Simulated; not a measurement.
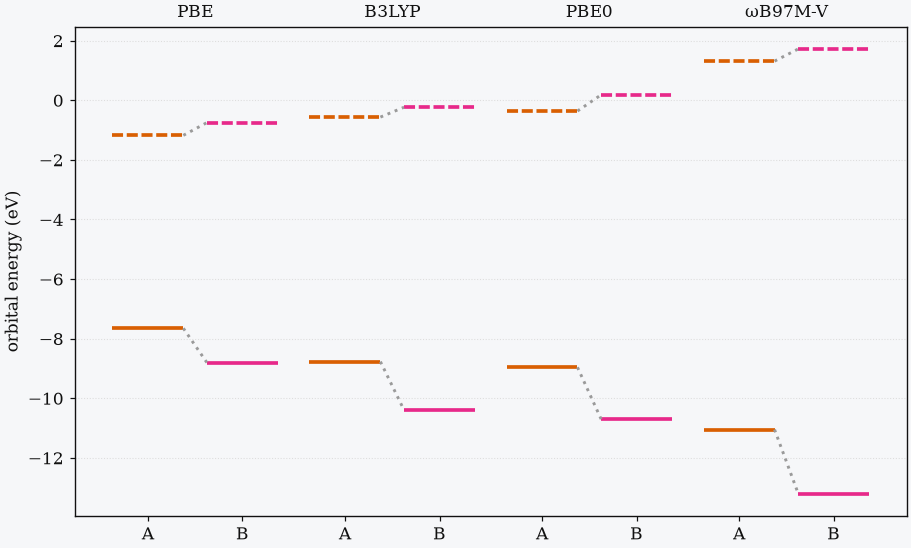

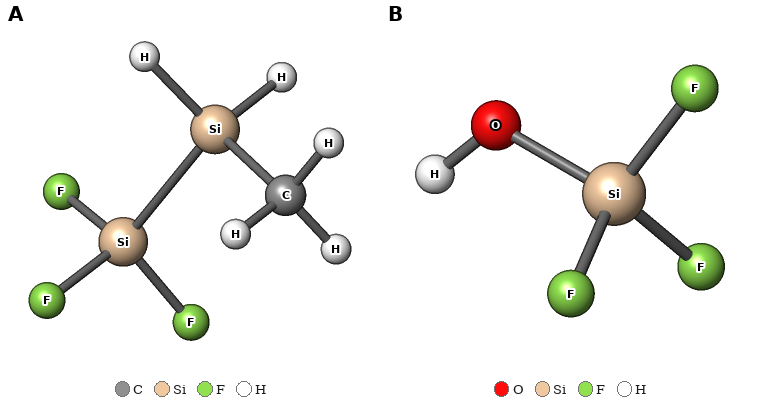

One change: A, CH₅F₃Si₂ (SMILES C[SiH2][Si](F)(F)F), becomes B, SiHOF₃ (SMILES O[Si](F)(F)F). CH₅Si (bound through Si) on Si is replaced by OH. HOMO (solid) and LUMO (dashed) computed in def2-TZVPP at PBE0-D4/def2-TZVP geometries, both minima by their frequencies, gas phase. Empty levels above zero depend strongly on the basis.

Q: What does the change do to HOMO and LUMO?

A: PBE: the HOMO falls by 1.16 eV, the LUMO rises by 0.43 eV, and the separation goes from 6.47 to 8.06 eV. B3LYP: the HOMO falls by 1.63 eV, the LUMO rises by 0.33 eV, and the separation goes from 8.20 to 10.17 eV. PBE0: the HOMO falls by 1.74 eV, the LUMO rises by 0.54 eV, and the separation goes from 8.60 to 10.88 eV. ωB97M-V: the HOMO falls by 2.15 eV, the LUMO rises by 0.41 eV, and the separation goes from 12.36 to 14.92 eV.

Q: Do the functionals agree on the effect?

A: They agree on the direction for both levels; the HOMO shift lies between −2.15 and −1.16 eV and the LUMO shift between 0.33 and 0.54 eV, while the separations themselves differ by up to 6.9 eV between functionals.
